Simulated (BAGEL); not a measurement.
**SiNH2OF2 (SMILES N[Si]([O])(F)F): a first try and a second**

Wanted: a single-point energy of SiNH2OF2, UHF/def2-SVP (density fitting with qzvpp-jkfit).

The calculation is run with BAGEL 1.2.2.

3 further runs of the same task are left out: 2 that didn't finish, 1 set aside as unsound or not needed.

**1. The system as given**

SiNH2OF2: 7 atoms, total charge 0, spin state doublet. As SMILES, `N[Si]([O])(F)F`. One bond was lengthened or shortened from a relaxed shape.

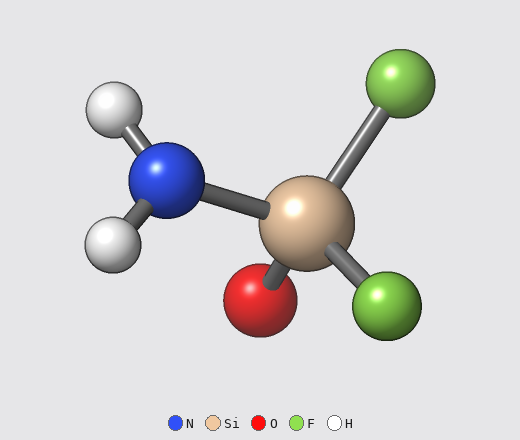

Viewed from a chosen angle; nitrogen blue, silicon light orange, oxygen red, fluorine green, hydrogen white.

**2. The input as first written**

input.json

```json
{ "bagel" : [

{
  "title" : "molecule",
  "basis" : "svp",
  "df_basis" : "qzvpp-jkfit",
  "angstrom" : true,
  "geometry" : [
    { "atom" : "N", "xyz" : [   -0.569906,    0.580999,    0.756104 ] },
    { "atom" : "Si", "xyz" : [    0.076094,   -0.498401,   -0.383896 ] },
    { "atom" : "O", "xyz" : [   -0.767706,   -0.131501,   -1.709596 ] },
    { "atom" : "F", "xyz" : [   -0.120606,   -1.984401,    0.101904 ] },
    { "atom" : "F", "xyz" : [    1.859900,   -0.230100,   -0.556400 ] },
    { "atom" : "H", "xyz" : [   -1.485206,    0.425699,    1.149504 ] },
    { "atom" : "H", "xyz" : [   -0.327706,    1.559499,    0.731604 ] }
  ]
},
{
  "title" : "rohf",
  "nopen" : 1
},
{
  "title" : "print",
  "file" : "orbitals.molden",
  "orbitals" : true
}

]}
```

Launch:

```
$ BAGEL_NUM_THREADS=1 BAGEL input.json > input.out
```

Log:

```text
* using 1 threads per process

  ===============================================================
  ===============================================================

  *** Geometry ***

  { "atom" : "N", "xyz" : [     -1.076966,      1.097929,      1.428829 ] },
  { "atom" : "Si", "xyz" : [      0.143797,     -0.941841,     -0.725458 ] },
  { "atom" : "O", "xyz" : [     -1.450754,     -0.248501,     -3.230668 ] },
  { "atom" : "F", "xyz" : [     -0.227912,     -3.749974,      0.192571 ] },
  { "atom" : "F", "xyz" : [      3.514702,     -0.434826,     -1.051444 ] },
  { "atom" : "H", "xyz" : [     -2.806633,      0.804455,      2.172248 ] },
  { "atom" : "H", "xyz" : [     -0.619275,      2.947026,      1.382531 ] },

  Number of auxiliary basis functions:      472

  Since a DF basis is specified, we compute 2- and 3-index integrals:
    o Being stored without compression. Storage requirement is 0.027 GB

  Number of basis functions:       84
  Number of electrons      :       49

    * METHOD: MOLECULE                             0.34

  *** Open-shell HF ***

  === Nuclear Repulsion ===
   247.5859745482

      * DIIS with orbital gradients will be used.

  === ROHF iteration (svp) ===
      0       -617.58255876          0.05125689           0.20
      1       -617.72808419          0.04393331           0.19
      2       -617.77037992          0.03834022           0.19
      3       -617.99144441          0.00666140           0.19
      4       -617.99818699          0.00367353           0.19
      5       -618.00889357          0.00440035           0.19
      6       -617.97987673          0.00270819           0.19
      7       -617.96573749          0.00375727           0.20
      8       -617.96409888          0.00469006           0.19
      9       -617.96763980          0.00407772           0.19
     10       -617.96862336          0.00395667           0.19
     11       -617.98367482          0.00320873           0.19
     12       -617.97494084          0.00254178           0.19
     13       -617.97436450          0.00268475           0.19
     14       -617.97568788          0.00206033           0.19
     15       -617.97239559          0.00192115           0.19
     16       -617.97005777          0.00180038           0.19
     17       -617.96502781          0.00175628           0.19
     18       -617.95948265          0.00302275           0.19
     19       -617.97222729          0.00213883           0.19
     20       -617.97879065          0.00281738           0.19
     21       -617.98207774          0.00299661           0.19
     22       -617.97962000          0.00280451           0.19
     23       -617.97630872          0.00287255           0.19
     24       -617.95589247          0.00452332           0.19
     25       -617.97530766          0.00308609           0.19
     26       -617.97773342          0.00279044           0.19
[... 60 lines of this table left out ...]
     87       -617.97563055          0.00272086           0.19
     88       -617.98327228          0.00330945           0.19
     89       -617.97783389          0.00274262           0.19
     90       -617.97321218          0.00247885           0.20
     91       -617.97095507          0.00266774           0.19
     92       -617.96061437          0.00432381           0.20
     93       -617.97837632          0.00313751           0.19
     94       -617.97552874          0.00258007           0.20
     95       -617.97931182          0.00291622           0.20
     96       -617.97875704          0.00282218           0.20
     97       -617.97821439          0.00276324           0.20
     98       -617.96610113          0.00202922           0.19
     99       -617.95905093          0.00412740           0.19
    * Max iteration reached in SCF.

    * S^2 (ROHF) is 0.7508

    * Permanent dipole moment:
           (    0.974983,    -1.586467,    -3.094627) a.u.

    * METHOD: ROHF                                19.71

    * METHOD: PRINT                                0.03

  ===============================================================
```

Wall time 20 s (1 thread of Arm Neoverse N1, shared host); peak memory 0.12 GiB.

**3. Diagnosis**

The iterations ended before the threshold was met.

In place of `"title" : "rohf",` the sound input has `"title" : "uhf",`. The next try takes another reference, UHF in place of ROHF: a different method, not a cure for the first.

**4. The mended input**

input.json, as its differences from that of step 2:

```diff
@@ -18,3 +18,3 @@
 {
-  "title" : "rohf",
+  "title" : "uhf",
   "nopen" : 1
```

Launch:

```
$ BAGEL_NUM_THREADS=1 BAGEL input.json > input.out
```

Log:

```text
* using 1 threads per process

  ===============================================================
  ===============================================================

  *** Geometry ***

  { "atom" : "N", "xyz" : [     -1.076966,      1.097929,      1.428829 ] },
  { "atom" : "Si", "xyz" : [      0.143797,     -0.941841,     -0.725458 ] },
  { "atom" : "O", "xyz" : [     -1.450754,     -0.248501,     -3.230668 ] },
  { "atom" : "F", "xyz" : [     -0.227912,     -3.749974,      0.192571 ] },
  { "atom" : "F", "xyz" : [      3.514702,     -0.434826,     -1.051444 ] },
  { "atom" : "H", "xyz" : [     -2.806633,      0.804455,      2.172248 ] },
  { "atom" : "H", "xyz" : [     -0.619275,      2.947026,      1.382531 ] },

  Number of auxiliary basis functions:      472

  Since a DF basis is specified, we compute 2- and 3-index integrals:
    o Being stored without compression. Storage requirement is 0.027 GB

  Number of basis functions:       84
  Number of electrons      :       49

    * METHOD: MOLECULE                             0.34

  *** Open-shell HF ***

  === Nuclear Repulsion ===
   247.5859745482

      * DIIS with orbital gradients will be used.

  === UHF iteration (svp) ===
      0       -617.58255876          0.05125689           0.20
      1       -617.74727483          0.04289956           0.19
      2       -617.82224922          0.03519603           0.19
      3       -618.00576917          0.00508094           0.19
      4       -618.01473178          0.00344025           0.19
      5       -618.02674853          0.00350864           0.19
      6       -618.04529344          0.00194392           0.19
      7       -618.05190043          0.00088571           0.19
      8       -618.05266046          0.00100563           0.19
      9       -618.05335755          0.00053137           0.19
     10       -618.05340767          0.00085698           0.19
     11       -618.05389055          0.00024281           0.19
     12       -618.05404672          0.00013633           0.19
     13       -618.05409455          0.00006770           0.19
     14       -618.05410590          0.00003676           0.19
     15       -618.05410890          0.00002239           0.19
     16       -618.05411245          0.00001178           0.19
     17       -618.05411271          0.00001071           0.20
     18       -618.05411289          0.00001021           0.20
     19       -618.05411313          0.00000964           0.20
     20       -618.05411362          0.00000840           0.19
     21       -618.05411459          0.00000521           0.19
     22       -618.05411502          0.00000286           0.19
     23       -618.05411512          0.00000171           0.19
     24       -618.05411513          0.00000120           0.19
     25       -618.05411513          0.00000088           0.19
     26       -618.05411513          0.00000057           0.19
     27       -618.05411513          0.00000035           0.19
     28       -618.05411513          0.00000027           0.19
     29       -618.05411513          0.00000024           0.19
     30       -618.05411513          0.00000022           0.19
     31       -618.05411513          0.00000021           0.19
     32       -618.05411513          0.00000019           0.19
     33       -618.05411513          0.00000013           0.19
     34       -618.05411513          0.00000008           0.19
     35       -618.05411513          0.00000006           0.19
     36       -618.05411513          0.00000005           0.19
     37       -618.05411513          0.00000003           0.19
     38       -618.05411513          0.00000002           0.19
     39       -618.05411513          0.00000001           0.19
     40       -618.05411513          0.00000001           0.19
     41       -618.05411513          0.00000001           0.19
     42       -618.05411513          0.00000001           0.19
     43       -618.05411513          0.00000001           0.19
    * SCF iteration converged.

    * S^2 (UHF) is 0.7572

    * Permanent dipole moment:
           (    0.913077,    -0.579318,    -0.412907) a.u.

    * METHOD: UHF                                  8.70

    * METHOD: PRINT                                0.03

  ===============================================================
```

Wall time 9.3 s (1 thread of Arm Neoverse N1, shared host); peak memory 0.12 GiB.

**5. Results**

Level: UHF/def2-SVP (density fitting with qzvpp-jkfit).

| quantity | value |
| --- | --- |
| total energy | -618.05412 Eh |
| dipole moment | 2.94 D |
| ⟨S²⟩ | 0.757 |
